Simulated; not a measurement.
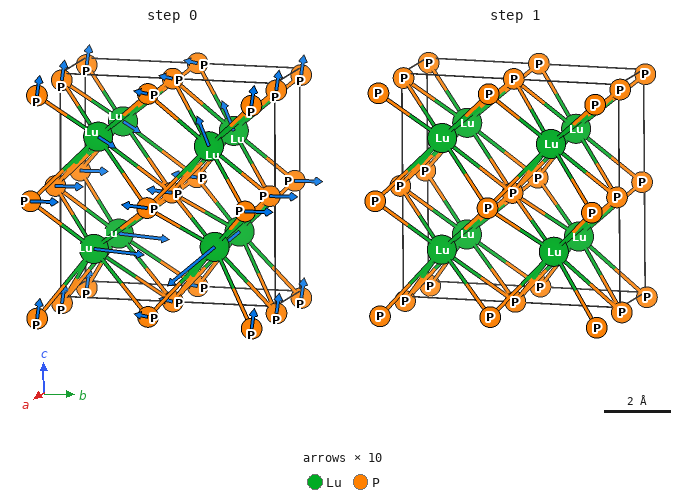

The structure of solid LuP (a generated structure, set up in P1) (coarse preliminary run) before (left) and after (right) a relaxation, at one scale. The blue arrows give the displacements (the part carried along by the change of the cell is left out), 10 times their true length.

The picture is a ball-and-stick view of the cell of the calculation, repeated 2 × 1 × 1 with one cell outlined, seen slightly off an axis.

Theory: DFT PBE, scalar-relativistic, plane waves, PAW. Settings: plane-wave cutoff 420 eV; k-point mesh 6 × 4 × 4; occupations gaussian; smearing width 0.2 eV; no spin polarisation; cell and atoms relaxed; force threshold 0.025 eV/Å; at most 60 steps.

Question: Summarise the run.

Answer: The run was cut off at its time limit before the relaxation converged, so the last structure is only a point on the way. Over 1 geometry step the energy falls by 155 meV per atom. Largest force component: 3.1 eV/Å at the start, 0.9 eV/Å at the end. The pressure goes from 3.67 to 0.01 GPa. The atom that moves furthest relative to the cell is a Lu atom (0.19 Å along [0 −1 −1]). By element the largest moves are Lu 0.19 Å, P 0.10 Å. The drawn cell changes as follows: a 3.429 → 3.425 Å (−0.1 %), b 6.722 → 6.789 Å (+1.0 %), c 6.878 → 6.877 Å (0.0 %), α 90.8° → 91.5°, γ 89.7° → 89.9°; the volume changes by +0.8 %. Among the contacts that change: Lu–Lu 2.931 → 3.260 Å, Lu–Lu 3.813 → 3.538 Å, Lu–Lu 3.081 → 3.294 Å, Lu–P 2.480 → 2.690 Å. The space group stays P1 (No. 1).

The PBE cell relaxation behind this (8 atoms in its input) was stopped at its time limit after 4.9 min of wall time on one thread of Arm Neoverse V1, with a peak memory of 0.67 GiB. Launch command: `dft run input.yaml --threads 1 --pin off --max-ram 2560MiB --backend cpu --events-out ev --progress --plain --runs-dir out`. The host was shared, and the program was a development build.
